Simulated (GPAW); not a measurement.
**Te2W (bilayer of trigonal-prismatic sheets, stacked parallel): changed settings of a GW run in GPAW**

Aim: change inputs of a GW run on Te2W (bilayer of trigonal-prismatic sheets, stacked parallel) and see what moves.

Main program and level: GPAW 26.7.0; LDA and many-body steps on it, plane waves.

## Step 1: Starting point

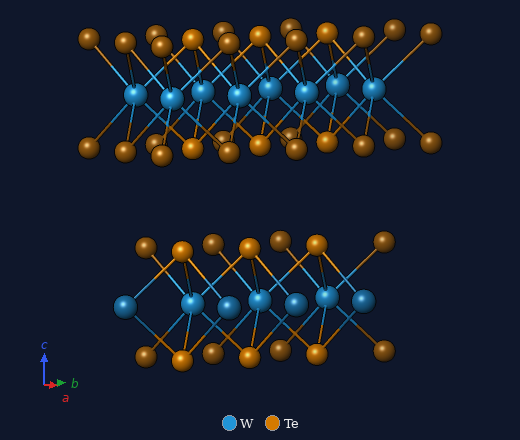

The cell as given, from the side, with the c axis up (tungsten blue, tellurium orange). 1×3×1 cells are drawn. Some periodic images of atoms are drawn too.

The cell holds 6 atoms: 2 W and 4 Te. Cell: a = 3.466 Å, b = 3.466 Å, c = 21.500 Å, α = 90.0°, β = 90.0°, γ = 120.0°. It derives from Te2W. Vacuum lies along c.

Coordinates:

```xyz
6
Lattice="3.4660 0.0000 0.0000 -1.7330 3.0016 0.0000 0.0000 0.0000 21.5000" Properties=species:S:1:pos:R:3
W     0.0000    2.0011    7.2909
Te    1.7330    1.0005    9.0903
Te    1.7330    1.0005    5.4951
W     3.4660    0.0000   14.2080
Te    0.0000    2.0011   16.0049
Te    0.0000    2.0011   12.4108
```

The structure was relaxed with LDA. The runs that relaxed it are not among those shown. Spin-orbit coupling is left out unless a step names it.

## Step 2: Base

This step: GPAW 26.7.0; G0W0 on LDA, plane waves, PAW.

Now the one-shot GW correction: screening in the RPA, then the self-energy of the levels asked for.

run.py reads:

```python
import json
import numpy as np
from gpaw.mpi import world
from gpaw.response.g0w0 import G0W0

gw = G0W0('full.gpw',
    filename='gw',
    kpts=[0, 6],
    bands=(24, 28),
    ecut=24,
    nbands=59,
    truncation='2D',
    integrate_gamma='sphere',
    q0_correction=True,
    frequencies={'type': 'nonlinear', 'domega0': 0.15, 'omega2': 15.0},
    eta=0.1,
    nblocksmax=True)
gw.calculate()
res = {mode: {k: v for k, v in r.items() if k != 'sigma_eskwn'}
       for mode, r in gw.all_results.items()}

if world.rank == 0:
    with open('result.json', 'w') as f:
        json.dump(res, f, default=lambda x: x.tolist())
```

The run is started by

```sh
$ mpirun -n 8 gpaw python run.py
```

Numbers of over 12 decimals in the logs are rounded to 6 here.

Output:

```text
Using integrator: PointIntegrator
NonLinearFrequencyDescriptor(from 0.000 to 89.723 eV, 173 points)
Nonperiodic BCs:  [False False  True]
Using integrator: PointIntegrator
NonLinearFrequencyDescriptor(from 0.000 to 89.723 eV, 173 points)
Nonperiodic BCs:  [False False  True]
Applying analytical 2D correction to W:
    Evaluating Gamma point contribution to W on a 27x27x1 grid
  ___  _ _ _
 |   || | | |
 | | || | | |
 |__ ||_____|
 |___|

BZ k-points: Symmetries present (total): 6

  [... matrices ...]
81 k-points: 9 x 9 x 1 Monkhorst-Pack grid
12 k-points in the irreducible part of the Brillouin zone
       k-points in crystal coordinates                weights
   0:     0.00000000    0.00000000    0.00000000          1/81
   1:     0.11111111    0.00000000    0.00000000          6/81
   2:     0.22222222   -0.11111111    0.00000000          6/81
   3:     0.22222222    0.00000000    0.00000000          6/81
   4:     0.33333333   -0.11111111    0.00000000         12/81
   5:     0.33333333    0.00000000    0.00000000          6/81
   6:     0.33333333    0.33333333    0.00000000          2/81
   7:     0.44444444   -0.22222222    0.00000000          6/81
   8:     0.44444444   -0.11111111    0.00000000         12/81
   9:     0.44444444    0.00000000    0.00000000          6/81
          ...
  11:     0.44444444    0.44444444    0.00000000          6/81

Distributing spins, k-points and bands (1 x 2 x 4) over 1 process
Number of blocks: 8

Quasi particle states:
k-points (IBZ indices): [0, 6]
Band range: (24, 28)
  [... matrices ...]
Computational parameters:
Plane wave cut-off: 24 eV
Number of bands: 59
Coulomb cutoff: 2D
Broadening: 0.1 eV

fxc modes: GW
Kernel: RPA
Using full-frequency real axis integration
Summing all q:

Calculating screened Coulomb potential
2D Coulomb truncation
NonLinearFrequencyDescriptor(from 0.000 to 89.723 eV, 173 points)
Removing empty qpoint cache files...

Calculating chi0 body with:
    Ground state adapter containing:
    Number of spins: 1
    Number of kpoints: 81
    Number of irreducible kpoints: 12
    Number of completely occupied states: 26
    Number of partially occupied states: 26
    Occupied states memory: 13.88232421875 M / cpu

    Linear response parametrization:
    q_c: [0.0, 0.0, 0.0]
    Number of frequency points: 173
    Planewave cutoff: 24.0
    Number of bands: 59
    Number of planewaves: 71
    Broadening (eta): 0.1
    comm.size: 8
    kncomm.size: 1
    blockcomm.size: 8

    Memory estimate of potentially large arrays:
        chi0_wGG: 1.663385 M / cpu
Integrating chi0 body.

Symmetries of q_c:
    Direct symmetries (Uq -> q): 6
    Indirect symmetries (TUq -> q): 6
In total 12 allowed symmetries.

  [... matrices ...]
12 groups of equivalent kpoints. 85.185185% reduction.

Integral kind: spectral function
Integrating chi0 head and wings.

Symmetries of q_c:
    Direct symmetries (Uq -> q): 6
    Indirect symmetries (TUq -> q): 6
In total 12 allowed symmetries.

  [... matrices ...]
12 groups of equivalent kpoints. 85.185185% reduction.

Integral kind: spectral function wings

Calculating chi0 body with:
    Ground state adapter containing:
    Number of spins: 1
    Number of kpoints: 81
    Number of irreducible kpoints: 12
    Number of completely occupied states: 26
    Number of partially occupied states: 26
    Occupied states memory: 13.88232421875 M / cpu

[... the further q-points ...]

Results:
f:      Occupation numbers
eps:     KS-eigenvalues [eV]
vxc:     KS vxc [eV]
exx:     Exact exchange [eV]
sigma:   Self-energies [eV]
dsigma:  Self-energy derivatives
Z:       Renormalization factors
qp:      QP-energies [eV]

k-point 0 (0): (0.000, 0.000, 0.000)                GW
band       f     eps     vxc     exx   sigma  dsigma       Z      qp
                                                                   GW
  24   1.000   2.935 -16.547 -17.406   2.048  -0.354   0.739   3.814
  25   1.000   3.761 -17.871 -18.209   1.787  -0.321   0.757   4.858
  26   0.000   7.019 -17.206 -12.676  -2.149  -0.323   0.756   8.818
  27   0.000   7.019 -17.206 -12.676  -2.147  -0.323   0.756   8.820

k-point 1 (6): (0.333, 0.333, 0.000)                GW
band       f     eps     vxc     exx   sigma  dsigma       Z      qp
                                                                   GW
  24   1.000   3.690 -17.488 -17.447   1.422  -0.337   0.748   4.784
  25   1.000   3.780 -17.657 -17.582   1.412  -0.337   0.748   4.893
  26   0.000   4.953 -19.330 -15.018  -2.001  -0.349   0.741   6.666
  27   0.000   5.012 -19.337 -15.051  -1.975  -0.350   0.741   6.724
```

It took 4 min on 8 MPI ranks of Arm Neoverse V1, shared host; peak memory 4.1 GiB; 28 min of CPU time.

This step gave:

| Item | Value |
| --- | --- |
| G0W0 gap on the points computed | 1.773 eV |
| least direct G0W0 gap on the computed points | 1.773 eV |
| Z at the valence top | 0.7482 |
| Z at the conduction bottom | 0.7411 |
| starting gap on the mesh | 1.174 eV |
| k of the valence top | 0.3333, 0.3333, 0 |
| k of the conduction bottom | 0.3333, 0.3333, 0 |

The gap on the mesh goes from 1.17 eV to 1.77 eV, a correction of +0.60 eV.

## Step 3: Point off the mesh

Changes to run.py since step 2:

```diff
@@ -7,6 +7,6 @@
     filename='gw',
-    kpts=[0, 6],
+    kpts=[[0.137, 0.291, 0]],
     bands=(24, 28),
-    ecut=24,
-    nbands=59,
+    ecut=32,
+    nbands=91,
     truncation='2D',
```

The run is started by

```sh
$ mpirun -n 8 gpaw python run.py
```

Output:

```text

--- the script ended with ---
ValueError: Could not find k-point: [0.137, 0.291, 0]
```

Run time: 16 s. Hardware: 8 MPI ranks; peak memory 1.5 GiB.

The run stopped with an error after 16 s.

The program's words: ValueError: Could not find k-point: [0.137, 0.291, 0]

The fault put into this input: point off the mesh.

## Step 4: Side by side

Times are wall times on 8 MPI ranks of Arm Neoverse V1, shared host, good to a factor of about two.

```tsv
run	mesh	bands	screening cutoff (eV)	DFT gap (eV)	gap on the mesh (eV)	direct (eV)	time
base	9×9×1	59	24	1.174	1.773	1.773	4 min
```

## Step 5: What came out

| Quantity | Value |
| --- | --- |
| base | 1.773 eV |
| known limits | not at the basis limit; no spin-orbit coupling |

What this shows: Bands and cutoff are finite, so the gap is not at the basis limit. The miss can reach some tenths of an eV and take either sign; the mesh is an error of its own. These stock PAW sets were not made for GW; the filled d or f shell of Te and W lies in the frozen core, which bears on start and correction. In the G0W0 run levels were corrected at 2 k points alone, so a gap called «on the mesh» is the least over those, and an edge elsewhere would be missed. A denser mesh or path gives a starting gap of 1.12 eV: the GW mesh misses a band edge, so its gaps are not the fundamental one. Mesh or cutoff lie under what a gap needs, so these runs test behaviour and cost; their gaps are not to be quoted. The many-body steps are scalar-relativistic: spin-orbit coupling is not in them.

[Paths, hosts, dates, memory and timing lines, banners, echoed tables and standing remarks are left out of the program output.]

[Logs are printed without paths, hosts, clocks, repeated set-up lines and the standing remarks that a program may print on its own settings, such as how far it seeks lower states.]

[Runs of the session that timed out or met a known fault of the program may be left out.]

[Hosts, paths, dates, database ids (printed as entryN), source tags and the programs' standing remarks are cut or masked in the printed files.]
